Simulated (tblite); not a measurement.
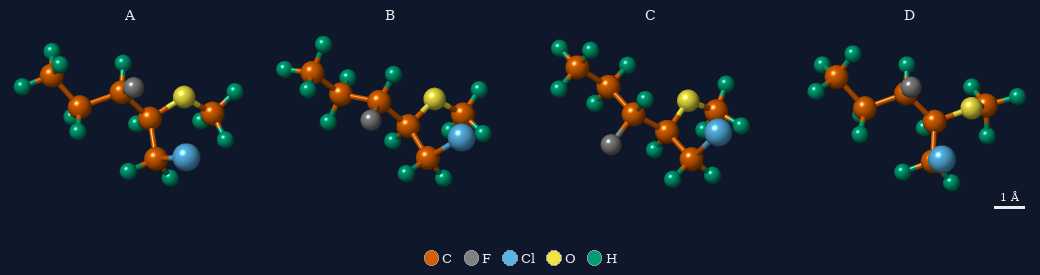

4 geometries from one relaxation of C6H12ClFO, in shuffled order. The picture is a ball-and-stick view, seen at a tilt.

All numbers below come from tblite, GFN2-xTB geometry optimisation, gas phase. 

> Order the frames from highest to lowest energy.

D, A, B, C. They are steps 0, 147, 217, 278, at +1.013 eV, +0.237 eV, +0.156 eV relative to the last. After 278 geometry steps the energy has fallen by 1.013 eV. The atom that moves furthest after the best rigid fit is the F atom (2.50 Å). By element the largest moves are F 2.50 Å, H 2.11 Å, Cl 1.59 Å, O 0.93 Å, C 0.87 Å. Some distances before and after: C–O 1.360 → 1.409 Å, C–C 1.490 → 1.538 Å, C–H 1.131 → 1.088 Å, C–H 1.076 → 1.097 Å. Bond angles that change, for instance: C–C–O 116.0° → 107.0°, O–C–H 119.6° → 111.1°, O–C–H 104.0° → 110.2°. Groups turn about C–C by about 115°, C–O by about 50°, C–C by about 50°. The run took 4.1 s on 1 thread of Arm Neoverse N1, on a shared host.
